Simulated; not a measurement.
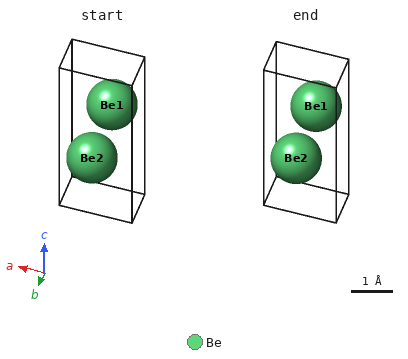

The structure of solid Be (built on the hcp type) (coarse preliminary run) before (left) and after (right) a relaxation, at one scale.

A spheres-only model of the cell of the calculation, seen from a free direction.

All numbers below come from DFT PBE, scalar-relativistic, plane waves, PAW. (plane-wave cutoff 600 eV; k-point mesh 10 × 10 × 6; occupations gaussian; smearing width 0.05 eV; no spin polarisation; cell and atoms relaxed; force threshold 0.03 eV/Å; at most 60 steps)

Question: Describe what moved and what it gained.

Answer: The atoms keep their places relative to the cell (all moves are under 0.005 Å). The volume changes by −2.6 %, with a = b 2.290 → 2.280 Å (−0.4 %), c 3.588 → 3.527 Å (−1.7 %). Near-neighbour distances that change, for instance: Be1–Be2 2.229 → 2.201 Å, Be1–Be1 2.290 → 2.280 Å. The space group stays P6_3/mmc (No. 194). The energy falls by 3.2 meV per atom in 2 accepted moves (3 points after the start). All forces vanish by symmetry, so only the cell relaxes. The pressure goes from −3.20 to 0.01 GPa. The SCF was repeated once at an unchanged geometry on a basis and grid sized afresh for the cell, which shifted the energy by less than 0.05 meV per atom at most. The run took of the order of 4 core-seconds on a shared host.
